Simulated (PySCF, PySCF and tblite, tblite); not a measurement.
# C2H7As: a path driven as pyramidal inversion, and NMR exchange

Aim: the barrier and rate of pyramidal inversion in C2H7As (`C[AsH]C`), and what it does to NMR lines.

Computed with tblite 0.8.0 (tight binding) and PySCF 2.14.0 (DFT, with response routines of our own); each step states its level. Atoms count from 0 throughout.

### Step 1. The molecule as given

10 atoms, charge 0, multiplicity 1; geometry from: force field or distance geometry start.

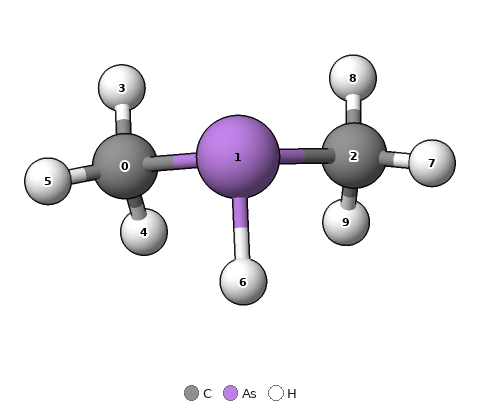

The starting geometry (carbon grey, arsenic purple, hydrogen white), atoms numbered.

### Step 2. GFN2-xTB relaxation, start minimum

The job: settings as JSON, then the geometry in Å.

```
{"job": {"xc": "GFN2-xTB", "basis": "xTB", "kind": "relax"}, "charge": 0, "multiplicity": 1}
C      1.394700     0.236400    -0.142000
As    -0.271100    -0.554600    -0.871700
C     -1.377800     0.159700     0.593600
H      1.341900     1.350000    -0.259100
H      1.500200    -0.024400     0.938400
H      2.252200    -0.151600    -0.708800
H     -0.030900    -1.908800    -0.116600
H     -2.396000    -0.273800     0.527100
H     -1.454700     1.262500     0.489700
H     -0.949600    -0.090800     1.580700
```

The run is started by

```console
$ OMP_NUM_THREADS=1 python ens_run.py task.json out
```

This one command runs the whole study; its stages follow in the order run.

The log of the run:

```text
step      E/eV     max force
  0    -277.41357    0.942
  1    -277.46648    0.626
  2    -277.49348    0.298
  3    -277.49647    0.169
  4    -277.50001    0.140
  5    -277.50153    0.155
  6    -277.50456    0.166
  7    -277.50559    0.100
  8    -277.50638    0.110
  9    -277.50708    0.116
 10    -277.50776    0.074
 11    -277.50813    0.045
 12    -277.50837    0.041
 13    -277.50862    0.058
 14    -277.50898    0.070
 15    -277.50936    0.063
 16    -277.50962    0.045
 17    -277.50977    0.042
 18    -277.50990    0.042
 19    -277.51006    0.053
 20    -277.51025    0.051
 21    -277.51045    0.040
 22    -277.51066    0.042
 23    -277.51090    0.060
 24    -277.51118    0.074
 25    -277.51143    0.066
 26    -277.51159    0.040
 27    -277.51167    0.022
 28    -277.51171    0.020
 29    -277.51175    0.022
 30    -277.51180    0.028
 31    -277.51185    0.025
 32    -277.51188    0.016
 33    -277.51191    0.020
 34    -277.51195    0.030
 35    -277.51203    0.039
 36    -277.51220    0.052
 37    -277.51244    0.065
 38    -277.51264    0.053
 39    -277.51273    0.029
 40    -277.51277    0.014
 41    -277.51278    0.013
 42    -277.51279    0.008
 43    -277.51279    0.004
 44    -277.51279    0.002
```

The energy fell by 0.099 eV, and the atoms moved 0.09 Å (root mean square).

### Step 3. Relaxed scan, inversion

The job: settings as JSON, then the geometry in Å.

```
{"job": {"xc": "GFN2-xTB", "basis": "xTB", "coordinate": [["t", [6, 0, 2, 1], 0.3333333333333333], ["t", [0, 2, 6, 1], 0.3333333333333333], ["t", [2, 6, 0, 1], 0.3333333333333333]], "kind": "drive"}, "charge": 0, "multiplicity": 1}
C      1.429277     0.229056    -0.140442
As    -0.262509    -0.506192    -0.841959
C     -1.420320     0.150816     0.614780
H      1.450851     1.306042    -0.308505
H      1.533334     0.041414     0.926739
H      2.280156    -0.208766    -0.660100
H     -0.060130    -1.867127    -0.222701
H     -2.394185    -0.334980     0.578662
H     -1.575089     1.223269     0.494345
H     -0.972501    -0.028876     1.590480
```

The log of the run:

```text
point  coordinate     E/eV
  0    -43.200     -277.34749
  1    -33.400     -276.85338
  2    -22.100     -276.11132
  3     -9.600     -275.18117
  4      4.800     -274.66262
  5     33.300     -276.85254
  6     43.200     -277.34532
  7     51.000     -277.51166
```

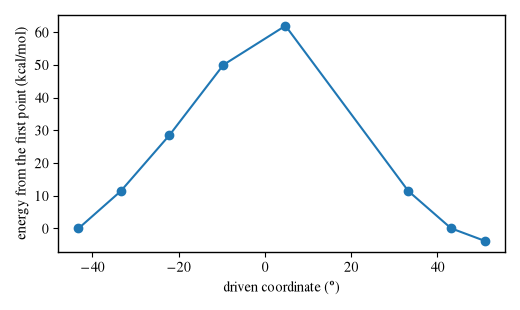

Energy along the scan.

### Step 4. Nudged elastic band, leg 1

The job, as its differences from that of step 3:

```diff
@@ -1,2 +1,2 @@
-{"job": {"xc": "GFN2-xTB", "basis": "xTB", "coordinate": [["t", [6, 0, 2, 1], 0.3333333333333333], ["t", [0, 2, 6, 1], 0.3333333333333333], ["t", [2, 6, 0, 1], 0.3333333333333333]], "kind": "drive"}, "charge": 0, "multiplicity": 1}
+{"job": {"xc": "GFN2-xTB", "basis": "xTB", "kind": "neb"}, "charge": 0, "multiplicity": 1}
 C      1.429277     0.229056    -0.140442
```

The log of the run:

```text
image   E - E0 / eV
  0       0.0000
  1       0.0174
  2       0.3113
  3       2.8434
  4       0.2671
  5       0.0134
  6       0.0000
```

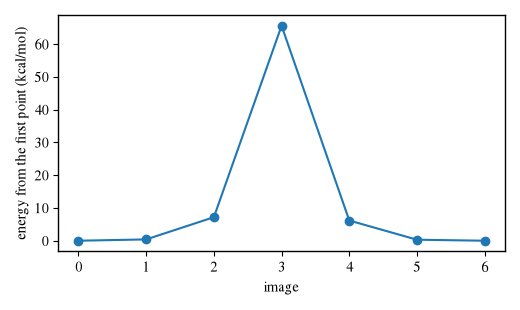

Energy along the band.

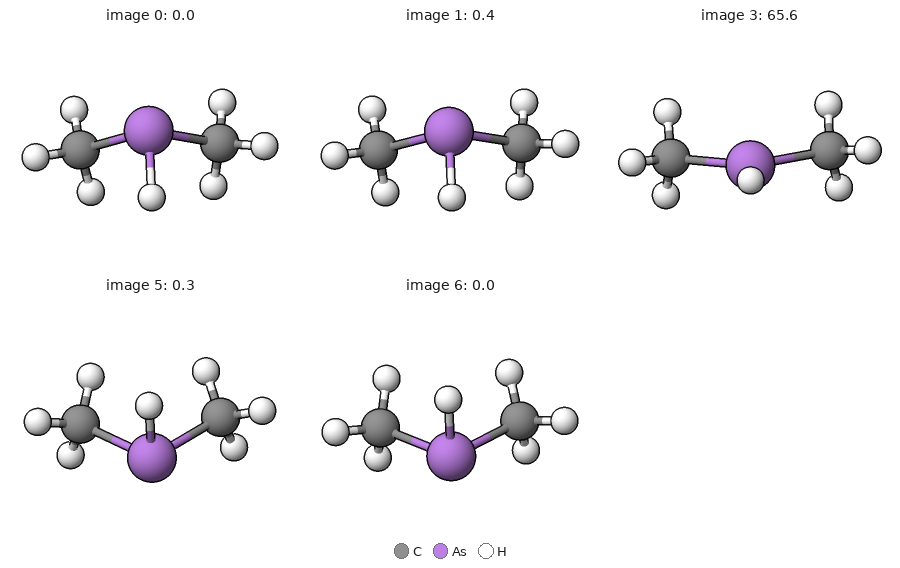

Images along the band, with energies in kcal/mol.

### Step 5. Saddle search, leg 1

The job: settings as JSON, then the geometry in Å.

```
{"job": {"xc": "GFN2-xTB", "basis": "xTB", "kind": "saddle"}, "charge": 0, "multiplicity": 1}
C      1.645221     0.244995    -0.316740
As    -0.076134    -0.660933    -0.356625
C     -1.595827     0.152506     0.545834
H      1.550244     1.271383    -0.682979
H      2.064936     0.275924     0.692461
H      2.330504    -0.299003    -0.964965
H     -0.226742    -1.903577    -1.056994
H     -2.486578    -0.423124     0.298911
H     -1.735540     1.183741     0.209021
H     -1.470085     0.158090     1.632076
```

The log of the run:

```text
step      E/eV     max force
  0    -274.66936   0.0779
  1    -274.67118   0.1242
  2    -274.67164   0.0494
  3    -274.67188   0.0135
  4    -274.66955   0.1425
  5    -274.67194   0.0201
  6    -274.67197   0.0014
lowest wavenumbers (cm-1): -1589.8 124.4 143.8 149.1 575.5 610.7
```

Point group C2v; 1 imaginary mode, 1590i cm⁻¹, carried by H6. Steps downhill from it reached both ends.

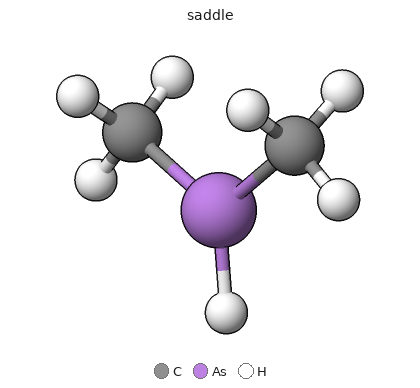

The saddle point.

### Step 6. DFT refinement, start: B3LYP-D3(BJ)/def2-SVP

The job: settings as JSON, then the geometry in Å.

```
{"job": {"xc": "B3LYP", "basis": "def2-SVP", "kind": "refine"}, "charge": 0, "multiplicity": 1}
C      1.429277     0.229056    -0.140442
As    -0.262509    -0.506192    -0.841959
C     -1.420320     0.150816     0.614780
H      1.450851     1.306042    -0.308505
H      1.533334     0.041414     0.926739
H      2.280156    -0.208766    -0.660100
H     -0.060130    -1.867127    -0.222701
H     -2.394185    -0.334980     0.578662
H     -1.575089     1.223269     0.494345
H     -0.972501    -0.028876     1.590480
```

The log of the run:

```text
step      E/eV     max force
  0    -63022.01574   0.4623
  1    -63022.03945   0.1544
  2    -63022.04024   0.0181
  3    -63022.04026   0.0024
```

It took 17 s on 1 thread of Intel Xeon Platinum 8488C, shared host; peak memory 0.49 GiB.

The energy fell by 0.025 eV, and the atoms moved 0.03 Å (root mean square).

**DFT refinement, saddle of leg 1: B3LYP-D3(BJ)/def2-SVP**

The job: settings as JSON, then the geometry in Å.

```
{"job": {"xc": "B3LYP", "basis": "def2-SVP", "kind": "refine"}, "charge": 0, "multiplicity": 1}
C      1.639159     0.239974    -0.306329
As    -0.088322    -0.646950    -0.401115
C     -1.585892     0.150421     0.548245
H      1.585521     1.252971    -0.715489
H      1.993995     0.303247     0.726410
H      2.353711    -0.338267    -0.889619
H     -0.253550    -1.857694    -1.151520
H     -2.463955    -0.473066     0.388562
H     -1.795584     1.158507     0.179061
H     -1.385083     0.210857     1.621793
```

The log of the run:

```text
step      E/eV     max force
  0    -63019.97546   1.0538
  1    -63020.01324   0.1953
  2    -63020.01509   0.0176
  3    -63020.01513   0.0095
```

It took 17 s on 1 thread of Intel Xeon Platinum 8488C, shared host; peak memory 0.49 GiB.

Relaxing gained 0.040 eV and moved the atoms by 0.06 Å on average (rms).

### Step 7. Shieldings, start: PBE0/pcSseg-1

The job: settings as JSON, then the geometry in Å.

```
{"job": {"kind": "nmr", "xc": "PBE0", "basis": "pcSseg-1", "pop": false}, "charge": 0, "multiplicity": 1}
C      1.446015     0.234555    -0.138653
As    -0.259876    -0.512676    -0.833412
C     -1.433789     0.156070     0.624639
H      1.446565     1.321831    -0.307652
H      1.575771     0.035936     0.934847
H      2.288849    -0.201990    -0.694436
H     -0.058912    -1.903808    -0.218496
H     -2.417608    -0.330548     0.553133
H     -1.573454     1.239470     0.492535
H     -1.004677    -0.034185     1.618793
```

The log of the run:

```text
coarse grid: 35000 points
cycle   1  E = -2315.6312746545  dE = -9.378e-01  |g| = 7.418e-01  |ddm| = 2.720e+00
cycle   2  E = -2315.6165800516  dE =  1.469e-02  |g| = 6.327e-01  |ddm| = 6.378e-01
cycle   3  E = -2315.6690904499  dE = -5.251e-02  |g| = 1.241e-01  |ddm| = 4.809e-01
cycle   4  E = -2315.6727324510  dE = -3.642e-03  |g| = 2.316e-02  |ddm| = 1.396e-01
cycle   5  E = -2315.6728703315  dE = -1.379e-04  |g| = 2.770e-03  |ddm| = 2.087e-02
cycle   6  E = -2315.6728715315  dE = -1.200e-06  |g| = 8.588e-04  |ddm| = 4.200e-03
final grid: 73096 points
cycle   7  E = -2315.6728720832  dE = -3.966e-08  |g| = 9.791e-04  |ddm| = 2.601e-03
cycle   8  E = -2315.6728720747  dE =  8.511e-09  |g| = 1.170e-03  |ddm| = 2.306e-03
cycle   9  E = -2315.6728722461  dE = -1.715e-07  |g| = 6.362e-05  |ddm| = 1.078e-03
cycle  10  E = -2315.6728722474  dE = -1.218e-09  |g| = 8.156e-06  |ddm| = 8.957e-05
cycle  11  E = -2315.6728722474  dE = -1.728e-11  |g| = 1.269e-06  |ddm| = 9.270e-06
converged SCF energy = -2315.6728722474

GIAO shielding tensors (ppm)
atom      isotropic    diamagn.    paramagn.     s11        s22        s33       span
  0 C      175.980     248.656     -72.676    161.780    177.922    188.238     26.457
  1 As    1547.682    2874.104   -1326.422   1446.708   1559.670   1636.668    189.960
  2 C      175.980     248.565     -72.585    161.783    177.921    188.235     26.452
  3 H       30.517      29.781       0.737     25.905     27.786     37.861     11.956
  4 H       30.024      30.156      -0.132     24.712     27.816     37.545     12.832
  5 H       30.365      28.878       1.486     25.065     27.126     38.903     13.839
  6 H       27.777      29.512      -1.735     21.490     23.676     38.165     16.675
  7 H       30.365      28.763       1.601     25.065     27.126     38.903     13.839
  8 H       30.517      29.711       0.806     25.905     27.786     37.861     11.956
  9 H       30.024      30.091      -0.067     24.712     27.816     37.544     12.832
```

Run time: 6.6 s. Hardware: 1 thread of Intel Xeon Platinum 8488C, shared host; peak memory 0.51 GiB.

Key values: HOMO -6.87 eV, LUMO 0.76 eV; dipole 1.03 D.

### Step 8. Shieldings, saddle of leg 1: PBE0/pcSseg-1

The job: settings as JSON, then the geometry in Å.

```
{"job": {"kind": "nmr", "xc": "PBE0", "basis": "pcSseg-1", "pop": false}, "charge": 0, "multiplicity": 1}
C      1.671927     0.253231    -0.306821
As    -0.080632    -0.590973    -0.366267
C     -1.615251     0.162034     0.564084
H      1.651728     1.260182    -0.746159
H      2.066952     0.295533     0.717657
H      2.331423    -0.383796    -0.913771
H     -0.251038    -1.839670    -1.139990
H     -2.454098    -0.517840     0.356124
H     -1.868730     1.161751     0.185036
H     -1.452282     0.199548     1.650107
```

The log of the run:

```text
coarse grid: 35000 points
cycle   1  E = -2315.5713942784  dE = -8.028e-01  |g| = 7.005e-01  |ddm| = 2.802e+00
cycle   2  E = -2315.5722510249  dE = -8.567e-04  |g| = 5.173e-01  |ddm| = 4.869e-01
cycle   3  E = -2315.6002766849  dE = -2.803e-02  |g| = 1.077e-01  |ddm| = 3.093e-01
cycle   4  E = -2315.6026573303  dE = -2.381e-03  |g| = 1.998e-02  |ddm| = 1.011e-01
cycle   5  E = -2315.6027705055  dE = -1.132e-04  |g| = 1.610e-03  |ddm| = 2.081e-02
cycle   6  E = -2315.6027708587  dE = -3.533e-07  |g| = 7.023e-04  |ddm| = 2.027e-03
final grid: 73096 points
cycle   7  E = -2315.6027538996  dE = -8.599e-09  |g| = 8.533e-04  |ddm| = 1.604e-03
cycle   8  E = -2315.6027538857  dE =  1.392e-08  |g| = 1.002e-03  |ddm| = 1.451e-03
cycle   9  E = -2315.6027540056  dE = -1.199e-07  |g| = 3.468e-05  |ddm| = 6.818e-04
cycle  10  E = -2315.6027540060  dE = -4.006e-10  |g| = 2.383e-06  |ddm| = 5.125e-05
converged SCF energy = -2315.6027540060

GIAO shielding tensors (ppm)
atom      isotropic    diamagn.    paramagn.     s11        s22        s33       span
  0 C      178.495     247.990     -69.496    164.710    180.092    190.682     25.972
  1 As    1798.454    2880.229   -1081.775   1290.390   1891.014   2213.959    923.569
  2 C      178.493     247.989     -69.496    164.711    180.085    190.683     25.973
  3 H       28.922      29.206      -0.284     21.765     27.242     37.759     15.994
  4 H       28.921      29.205      -0.284     21.764     27.241     37.759     15.996
  5 H       30.221      28.434       1.787     24.744     26.694     39.226     14.482
  6 H       26.406      30.227      -3.821     18.436     23.232     37.550     19.114
  7 H       30.221      28.434       1.788     24.744     26.694     39.226     14.482
  8 H       28.921      29.205      -0.284     21.762     27.241     37.760     15.998
  9 H       28.923      29.206      -0.284     21.768     27.242     37.759     15.991
```

Run time: 8.9 s. Hardware: 1 thread of Intel Xeon Platinum 8488C, shared host; peak memory 0.51 GiB.

This run: HOMO -4.52 eV, LUMO 0.02 eV; dipole 0.63 D.

### Step 9. The path in numbers

The job: settings as JSON, then the geometry in Å.

```
{"job": {"smiles": "C[AsH]C", "charge": 0, "mult": 1, "motion": "inversion", "what": "arsenic", "atoms": [1], "drives": [{"terms": [["t", [6, 0, 2, 1], 0.3333333333333333], ["t", [0, 2, 6, 1], 0.3333333333333333], ["t", [2, 6, 0, 1], 0.3333333333333333]], "neg": true, "n": 8}], "study": "path", "level": {"kind": "nmr", "xc": "PBE0", "basis": "pcSseg-1"}, "fields": [270, 500, 800], "first": 0, "seed": 280, "refine": {"xc": "B3LYP", "basis": "def2-SVP"}, "kind": "path"}, "charge": 0, "multiplicity": 1}
C      1.429277     0.229056    -0.140442
As    -0.262509    -0.506192    -0.841959
C     -1.420320     0.150816     0.614780
H      1.450851     1.306042    -0.308505
H      1.533334     0.041414     0.926739
H      2.280156    -0.208766    -0.660100
H     -0.060130    -1.867127    -0.222701
H     -2.394185    -0.334980     0.578662
H     -1.575089     1.223269     0.494345
H     -0.972501    -0.028876     1.590480
```

The log of the run:

```text
stationary points (kcal/mol above the start)
  n  kind          group   xTB      DFT    lowest mode
  0  minimum      Cs       0.00     0.00     149.3
  1  saddle       C2v     65.51    44.24   -1589.8
  2  minimum      Cs       0.00     0.00     148.7

GFN2-xTB energies: T/K, barrier G, reaction G (kcal/mol), k forward, k back (1/s)
 150.00    64.55    -0.00   2.82e-82    2.8e-82
 200.00    64.51    -0.00   1.33e-58   1.32e-58
 250.00    64.48    -0.00   2.22e-44    2.2e-44
 298.15    64.47    -0.00   3.47e-35   3.44e-35
 350.00    64.46    -0.00   4.13e-28    4.1e-28
 400.00    64.46    -0.01   5.05e-23   5.02e-23
 500.00    64.49    -0.01   6.74e-16    6.7e-16

B3LYP-D3(BJ)/def2-SVP energies: T/K, barrier G, reaction G (kcal/mol), k forward, k back (1/s)
 150.00    45.74    -0.00   7.19e-55   7.13e-55
 200.00    45.70    -0.00   4.78e-38   4.75e-38
 250.00    45.67    -0.00   6.16e-28   6.12e-28
 298.15    45.65    -0.00   2.13e-21   2.11e-21
 350.00    45.65    -0.00    2.3e-16   2.28e-16
 400.00    45.65    -0.01   9.57e-13   9.51e-13
 500.00    45.68    -0.01   1.12e-07   1.12e-07

PBE0/pcSseg-1 + D3(BJ) energies: T/K, barrier G, reaction G (kcal/mol), k forward, k back (1/s)
 150.00    43.28    -0.00   2.76e-51   2.73e-51
 200.00    43.24    -0.00   2.33e-35   2.31e-35
 250.00    43.21    -0.00   8.71e-26   8.64e-26
 298.15    43.20    -0.00   1.35e-19   1.34e-19
 350.00    43.19    -0.00   7.89e-15   7.84e-15
 400.00    43.19    -0.01   2.11e-11    2.1e-11
 500.00    43.22    -0.01   1.34e-06   1.33e-06
```

Barriers by level (kcal/mol; entropies in cal/(mol K)). Zero-point and thermal terms come from xTB in every row. ΔG‡ leaves symmetry out; the rate counts one path; effective ΔG‡, where given, is the barrier that would give that rate by Eyring's equation alone:

| level | ΔE‡ | with zero-point | ΔH‡ | ΔS‡ | ΔG‡ (298 K) | ΔE of reaction | k at 298 K (1/s) | effective ΔG‡ |
| --- | --- | --- | --- | --- | --- | --- | --- | --- |
| GFN2-xTB | 65.51 | 64.62 | 64.64 | 0.6 | 64.47 | 0.00 | 3.5e-35 | 64.47 |
| B3LYP-D3(BJ)/def2-SVP | 46.70 | 45.81 | 45.83 | 0.6 | 45.65 | 0.00 | 2.1e-21 | 45.65 |
| PBE0/pcSseg-1 + D3(BJ) | 44.24 | 43.35 | 43.37 | 0.6 | 43.20 | 0.00 | 1.4e-19 | 43.20 |

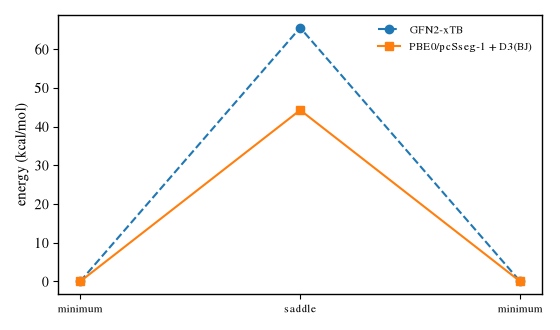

The xTB stationary points, at both levels.

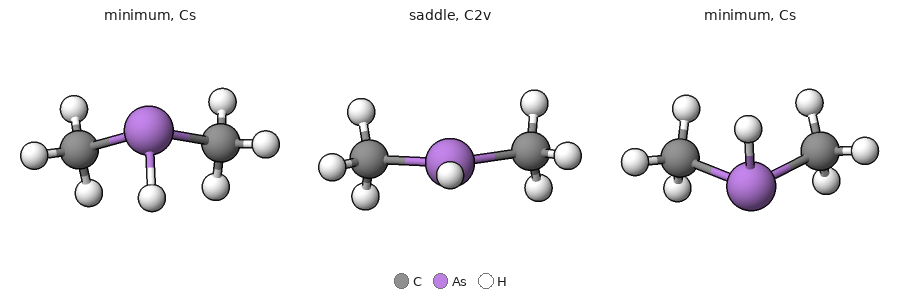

The stationary points in order.

### Step 10. Results

| quantity | value |
| --- | --- |
| barrier (PBE0/pcSseg-1 + D3(BJ)) | ΔE‡ 44.2, ΔG‡(298 K) 43.2 kcal/mol |
| barrier (GFN2-xTB) | ΔE‡ 65.5 kcal/mol |
| rate at 298 K | 1.4e-19 s⁻¹ |
| end of the path | the start, renumbered or mirrored |

**Reading.** The barrier is 44.2 kcal/mol at the DFT level (xTB: 65.5); with thermal terms and the count of paths the DFT value gives a rate of 1.4e-19 s⁻¹ at 298 K. An error of 1.4 kcal/mol changes that rate tenfold. No two sites that the motion interchanges differ enough in shielding to show exchange. The moving atom is hydrogen and the barrier is narrow, so tunnelling, which is left out, should speed the exchange.
